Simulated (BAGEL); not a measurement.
# HF/STO-3G (density fitting with qzvpp-jkfit) run of [SiPH4]− (SMILES [SiH2-]P)

What is the vertical singlet–triplet gap of [SiPH4]− at HF/STO-3G (density fitting with qzvpp-jkfit)? 

The results are computed with BAGEL 1.2.2.

1 further run of the same task is left out (set aside as unsound or not needed).

## 1. The system as given

[SiPH4]−: 6 atoms, total charge -1, spin state singlet. As SMILES, `[SiH2-]P`. The coordinates come from a GFN2-xTB relaxation. This is one conformer, not always the lowest.

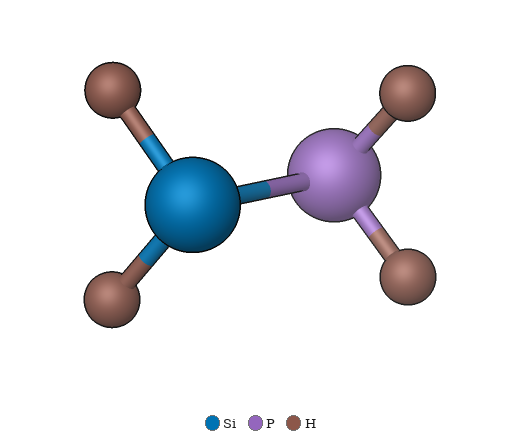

Viewed from a chosen angle; silicon blue, phosphorus purple, hydrogen brown.

## 2. A single-point energy at HF/STO-3G (density fitting with qzvpp-jkfit)

File input.json:

```json
{ "bagel": [

{
  "title": "molecule",
  "basis": "sto-3g",
  "df_basis": "qzvpp-jkfit",
  "angstrom": true,
  "geometry": [
    { "atom": "Si", "xyz": [       0.357650,      -1.019850,      -0.132620 ] },
    { "atom": "P", "xyz": [      -0.355230,       1.071380,       0.132600 ] },
    { "atom": "H", "xyz": [      -0.387090,      -1.600590,       1.036860 ] },
    { "atom": "H", "xyz": [      -0.642080,      -1.408110,      -1.185860 ] },
    { "atom": "H", "xyz": [       0.407400,       1.565440,      -0.899820 ] },
    { "atom": "H", "xyz": [       0.619350,       1.391730,       1.048840 ] }
  ]
},

{ "title": "hf", "charge": -1 },

{ "title": "print", "file": "orbitals.molden", "orbitals": true }

]}
```

Run with:

```
BAGEL_NUM_THREADS=1 BAGEL input.json > input.out
```

The log of the run:

```text
* using 1 threads per process

  ===============================================================
  ===============================================================

  *** Geometry ***

  { "atom" : "Si", "xyz" : [      0.675861,     -1.927237,     -0.250615 ] },
  { "atom" : "P", "xyz" : [     -0.671287,      2.024615,      0.250578 ] },
  { "atom" : "H", "xyz" : [     -0.731494,     -3.024677,      1.959381 ] },
  { "atom" : "H", "xyz" : [     -1.213355,     -2.660942,     -2.240951 ] },
  { "atom" : "H", "xyz" : [      0.769874,      2.958253,     -1.700413 ] },
  { "atom" : "H", "xyz" : [      1.170402,      2.629989,      1.982020 ] },

  Number of auxiliary basis functions:      328

  Since a DF basis is specified, we compute 2- and 3-index integrals:
    o Being stored without compression. Storage requirement is 0.001 GB

  Number of basis functions:       22
  Number of electrons      :       33

    * METHOD: MOLECULE                             0.06

  *** RHF ***

  === Nuclear Repulsion ===
    83.5745440871

      * DIIS with orbital gradients will be used.

  === RHF iteration (sto-3g) ===
      0       -624.61793403          0.00764492           0.01
      1       -624.63393341          0.00143180           0.01
      2       -624.63476729          0.00029634           0.01
      3       -624.63481160          0.00003815           0.01
      4       -624.63481240          0.00000500           0.01
      5       -624.63481241          0.00000076           0.01
      6       -624.63481241          0.00000010           0.01
      7       -624.63481241          0.00000002           0.01
      8       -624.63481241          0.00000000           0.01
    * SCF iteration converged.

    * Permanent dipole moment:
           (    0.078847,    -1.014357,    -0.098113) a.u.

    * METHOD: HF                                   0.10

    * METHOD: PRINT                                0.00

  ===============================================================
```

Run time: 0.28 s. Hardware: 1 thread of Arm Neoverse V1, shared host.

## 3. The triplet, same level

File input.json:

```json
{ "bagel": [

{
  "title": "molecule",
  "basis": "sto-3g",
  "df_basis": "qzvpp-jkfit",
  "angstrom": true,
  "geometry": [
    { "atom": "Si", "xyz": [    0.357650,   -1.019850,   -0.132620 ] },
    { "atom": "P", "xyz": [   -0.355230,    1.071380,    0.132600 ] },
    { "atom": "H", "xyz": [   -0.387090,   -1.600590,    1.036860 ] },
    { "atom": "H", "xyz": [   -0.642080,   -1.408110,   -1.185860 ] },
    { "atom": "H", "xyz": [    0.407400,    1.565440,   -0.899820 ] },
    { "atom": "H", "xyz": [    0.619350,    1.391730,    1.048840 ] }
  ]
},
{
  "title": "uhf",
  "charge": -1,
  "nopen": 2
},
{
  "title": "print",
  "file": "orbitals.molden",
  "orbitals": true
}

]}
```

Run with:

```
BAGEL_NUM_THREADS=1 BAGEL input.json > input.out
```

The log of the run:

```text
* using 1 threads per process

  ===============================================================
  ===============================================================

  *** Geometry ***

  { "atom" : "Si", "xyz" : [      0.675861,     -1.927237,     -0.250615 ] },
  { "atom" : "P", "xyz" : [     -0.671287,      2.024615,      0.250578 ] },
  { "atom" : "H", "xyz" : [     -0.731494,     -3.024677,      1.959381 ] },
  { "atom" : "H", "xyz" : [     -1.213355,     -2.660942,     -2.240951 ] },
  { "atom" : "H", "xyz" : [      0.769874,      2.958253,     -1.700413 ] },
  { "atom" : "H", "xyz" : [      1.170402,      2.629989,      1.982020 ] },

  Number of auxiliary basis functions:      328

  Since a DF basis is specified, we compute 2- and 3-index integrals:
    o Being stored without compression. Storage requirement is 0.001 GB

  Number of basis functions:       22
  Number of electrons      :       33

    * METHOD: MOLECULE                             0.06

  *** Open-shell HF ***

  === Nuclear Repulsion ===
    83.5745440871

      * DIIS with orbital gradients will be used.

  === UHF iteration (sto-3g) ===
      0       -624.35667138          0.01780410           0.01
      1       -624.38461195          0.00458047           0.01
      2       -624.38906305          0.00221880           0.01
      3       -624.39102758          0.00062269           0.01
      4       -624.39134175          0.00025705           0.01
      5       -624.39140808          0.00010814           0.01
      6       -624.39142000          0.00003129           0.01
      7       -624.39142055          0.00000972           0.01
      8       -624.39142069          0.00000636           0.01
      9       -624.39142078          0.00000332           0.01
     10       -624.39142081          0.00000115           0.01
     11       -624.39142081          0.00000070           0.01
     12       -624.39142081          0.00000028           0.01
     13       -624.39142081          0.00000012           0.01
     14       -624.39142081          0.00000004           0.01
     15       -624.39142081          0.00000002           0.01
     16       -624.39142081          0.00000001           0.01
     17       -624.39142081          0.00000000           0.01
    * SCF iteration converged.

    * S^2 (UHF) is 2.0114

    * Permanent dipole moment:
           (   -0.627743,    -0.247057,     0.050645) a.u.

    * METHOD: UHF                                  0.25

    * METHOD: PRINT                                0.00

  ===============================================================
```

It took 0.44 s on 1 thread of Arm Neoverse V1, shared host.

## 4. Summary of results

At HF/STO-3G (density fitting with qzvpp-jkfit):

| quantity | value |
| --- | --- |
| singlet: total energy | -624.63481 Eh |
| singlet: HOMO energy | 3.09 eV |
| singlet: LUMO energy | 19.56 eV |
| singlet: HOMO–LUMO gap (to an unbound level, set by the basis) | 16.47 eV |
| triplet: total energy | -624.39142 Eh |
| triplet: ⟨S²⟩ | 2.011 |
| vertical energy of the triplet above the singlet | 6.623 eV |

What this shows: At this shape the triplet lies 6.62 eV (639 kJ/mol) above the singlet. For an anion a state so high probably lies above electron detachment. In a minimal basis such a difference can be off by several eV, whatever the method. The HOMO (singlet) lies at positive energy, 3.09 eV: the electron is unbound at this level or held by a compact basis; values depend on the basis.
